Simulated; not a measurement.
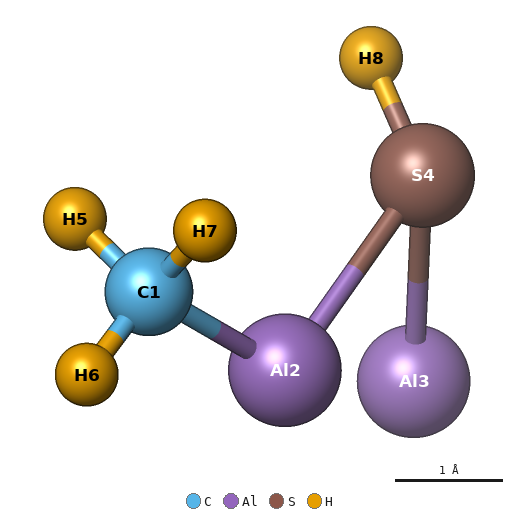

The atoms are numbered. The geometry was computed by an optimisation with PBE0-D4/def2-TZVP. No frequency run is at hand to confirm it as a minimum.

List the bonds and their lengths.

```json
{"bond": "C1–Al2", "length (Å)": "1.968"}
{"bond": "C1–H5", "length (Å)": "1.096"}
{"bond": "C1–H6", "length (Å)": "1.093"}
{"bond": "C1–H7", "length (Å)": "1.095"}
{"bond": "Al2–S4", "length (Å)": "2.412"}
{"bond": "Al3–S4", "length (Å)": "2.493"}
{"bond": "S4–H8", "length (Å)": "1.348"}
```

Run time: the PBE0-D4/def2-TZVP run behind this (8 atoms in its input) needed 2.1 min (wall time) on 2 threads of Arm Neoverse V1. The host was shared with other jobs. The program was a development build.
